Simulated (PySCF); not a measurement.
## C₂H₃B: geometry relaxation

C₂H₃B, computed with RKS PBE0-D4/def2-TZVP, density fitting (PySCF 2.14.0).

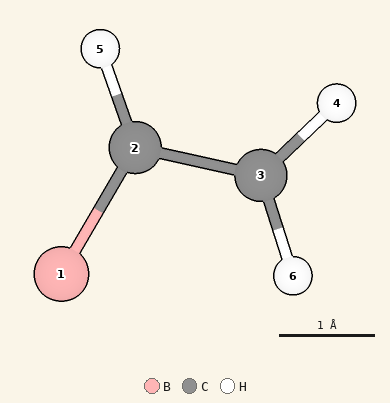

**Figure 1.** The structure as given in the input (ball-and-stick view, seen on its broad side; atoms are numbered from 1 in the order of the input). Bond lengths as drawn: B–C 1.54 Å, C–C 1.36 Å and C–H 1.10 to 1.11 Å.

## Summary

- outcome: converged
- total energy: −2792.1539 eV
- largest force (length of the vector) at the end: 0.005 eV/Å
- hardware: 2 threads of AMD EPYC, 23 GiB of memory available, shared host
- wall time: 18 s (CPU time 33 s)
- peak memory: 1 GiB

## Input file
```python
import json, numpy as np
from pyscf import gto, scf, dft, mp, cc
EV, BOHR = 27.211386245988, 0.529177210903
mol = gto.M(atom="""
B -1.422024 -1.183066 -0.911730
C -0.185400 -1.021941 -0.000812
C -0.076633 0.290836 0.327137
H 0.720845 0.701272 0.972268
H 0.532409 -1.774838 0.366525
H -0.814899 1.022750 -0.058158
""", basis="def2-tzvp", charge=0, spin=0, max_memory=4335, verbose=0)
def mean_field(mol, dm=None):
    mf = dft.RKS(mol, xc="pbe0").density_fit()
    mf.conv_tol = 1e-9; mf.grids.level = 4
    mf.kernel(dm0=dm)
    if not mf.converged: mf = mf.newton().run(mf.mo_coeff, mf.mo_occ)
    assert mf.converged
    return mf
def d4(mol):
    from pyscf.dispersion.dftd4 import DFTD4Dispersion
    real = gto.M(atom=[(mol.atom_pure_symbol(i), mol.atom_coord(i)) for i in range(6)], unit='B', charge=mol.charge, spin=None, basis='def2-svp', verbose=0)
    r = DFTD4Dispersion(real, xc="pbe0", atm=True).get_dispersion(grad=True); return r["energy"], r["gradient"]
def energy_and_gradient(mol, dm=None):
    mf = mean_field(mol, dm); e, g = d4(mol)
    return mf, (mf.e_tot + e) * EV, (mf.nuc_grad_method().kernel()[:6] + g) * EV / BOHR
out = {}
# rational-function steps on a BFGS-updated Hessian; the first Hessian (eV/A^2) comes from GFN2-xTB
H = np.load("h0.npy"); x = mol.atom_coords(unit="A").ravel(); dm = old = None; trust = 0.2; steps = []
for it in range(90):
    mol.set_geom_(x.reshape(-1, 3), unit="A"); mf, e, g = energy_and_gradient(mol, dm); g = g.ravel(); dm = mf.make_rdm1()
    print(f"relax step {it + 1}: E = {e:.6f} eV, largest force component {abs(g).max():.4f} eV/A", flush=True); steps.append([e, x.reshape(-1, 3).tolist(), (-g).reshape(-1, 3).tolist()])
    if abs(g).max() < 0.008: out['converged'] = True; break
    if old is not None:
        s, z = x - old[0], g - old[1]
        if s @ z > 1e-8: H = H + np.outer(z, z) / (s @ z) - np.outer(H @ s, H @ s) / (s @ H @ s)
        trust = max(0.03, trust / 2) if e > old[2] + 1e-4 else min(0.35, trust * 1.3)
    w, V = np.linalg.eigh(H); w = np.maximum(abs(w), 0.08); f = V.T @ g; M = np.diag(np.append(w, 0.0)); M[-1, :-1] = M[:-1, -1] = f
    dx = V @ (-f / (w - np.linalg.eigvalsh(M)[0])); big = np.linalg.norm(dx.reshape(-1, 3), axis=1).max(); dx *= min(1, trust / big)
    old = (x, g, e); x = x + dx
out.update(energy=e, forces=steps[-1][2], positions=steps[-1][1], steps=steps)
out['s2'] = mf.spin_square()[0]; out['nelec'] = mol.nelec
print(f"Total energy {out['energy']:.6f} eV, <S^2> {out['s2']:.4f}")
json.dump(out, open("out.json", "w"), default=float)
```

Launch command:
```bash
OMP_NUM_THREADS=2 python run.py
```

## What the program printed
```
relax step 1: E = -2792.124134 eV, largest force component 0.5864 eV/A
relax step 2: E = -2792.153384 eV, largest force component 0.1053 eV/A
relax step 3: E = -2792.153833 eV, largest force component 0.0305 eV/A
relax step 4: E = -2792.153869 eV, largest force component 0.0043 eV/A
```

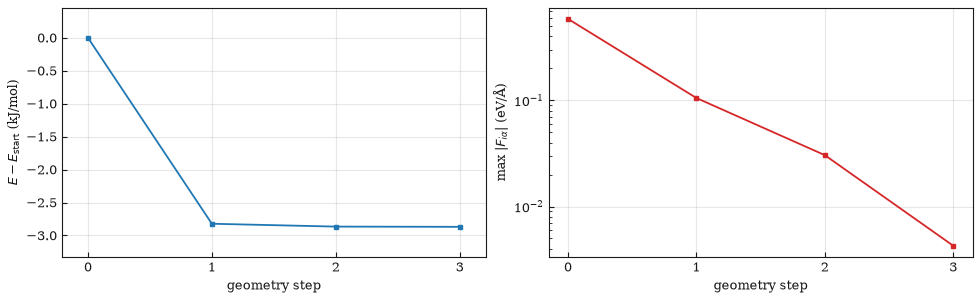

**Figure 2.** Progress of the relaxation, step by step (the first geometry is step 0 here and step 1 in the log).

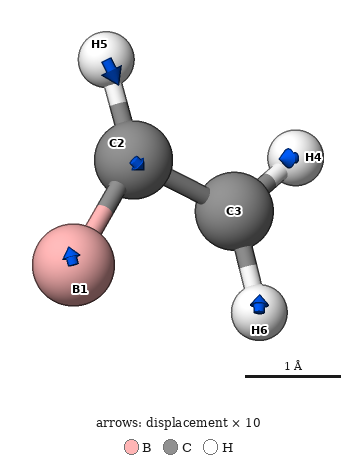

**Figure 3.** The starting structure with the displacements as blue arrows, magnified 10 times (ball-and-stick view, seen at a tilt). The two geometries are laid on each other by the best rigid fit. Over 3 geometry steps the energy falls by 2.87 kJ/mol. Largest force component: 0.59 eV/Å at the start, 0.0043 eV/Å at the end. H5 moves most after the best rigid fit: 0.031 Å. Largest moves by element: H 0.031 Å, B 0.021 Å, C 0.017 Å. Among the contacts that change: C3–H6 1.109 → 1.090 Å, C2–C3 1.357 → 1.339 Å, C2–H5 1.103 → 1.086 Å, B1–C2 1.544 → 1.531 Å. (Atoms are counted from 1 in the order of the input.)

```
Total energy -2792.153869 eV, <S^2> 0.0000
```

## Trajectory as extended XYZ (Å, eV, eV/Å), 4 frames, from step=1 to step=4
```
6
Properties=species:S:1:pos:R:3:forces:R:3 step=1 energy=-2792.12413
B    -1.4220   -1.1831   -0.9117    0.2934   0.0185   0.2129
C    -0.1854   -1.0219   -0.0008    0.1646   0.5864   0.2309
C    -0.0766    0.2908    0.3271   -0.0308  -0.3543  -0.0911
H     0.7208    0.7013    0.9723   -0.4455  -0.2476  -0.3624
H     0.5324   -1.7748    0.3665   -0.3873   0.4081  -0.1994
H    -0.8149    1.0228   -0.0582    0.4058  -0.4110   0.2092
6
Properties=species:S:1:pos:R:3:forces:R:3 step=2 energy=-2792.15338
B    -1.4093   -1.1859   -0.9029    0.0351  -0.0077   0.0236
C    -0.1856   -1.0085    0.0016   -0.0771   0.0801  -0.0398
C    -0.0767    0.2867    0.3262   -0.0145  -0.1053  -0.0303
H     0.7071    0.6855    0.9599    0.0626   0.0243   0.0492
H     0.5184   -1.7495    0.3610    0.0472  -0.0573   0.0226
H    -0.7992    1.0070   -0.0503   -0.0532   0.0660  -0.0253
6
Properties=species:S:1:pos:R:3:forces:R:3 step=3 energy=-2792.15383
B    -1.4097   -1.1899   -0.9042   -0.0008  -0.0061  -0.0017
C    -0.1886   -1.0063   -0.0003    0.0064  -0.0183   0.0009
C    -0.0761    0.2871    0.3268   -0.0007   0.0305   0.0053
H     0.7114    0.6824    0.9626   -0.0047  -0.0069  -0.0047
H     0.5158   -1.7510    0.3587   -0.0072   0.0052  -0.0041
H    -0.7975    1.0138   -0.0477    0.0070  -0.0042   0.0042
6
Properties=species:S:1:pos:R:3:forces:R:3 step=4 energy=-2792.15387
B    -1.4096   -1.1938   -0.9050    0.0003  -0.0022  -0.0002
C    -0.1892   -1.0051   -0.0007    0.0008  -0.0001   0.0006
C    -0.0761    0.2884    0.3271   -0.0001   0.0043   0.0007
H     0.7121    0.6816    0.9630   -0.0027  -0.0026  -0.0024
H     0.5151   -1.7499    0.3581   -0.0018   0.0026  -0.0008
H    -0.7965    1.0159   -0.0465    0.0036  -0.0019   0.0022
```
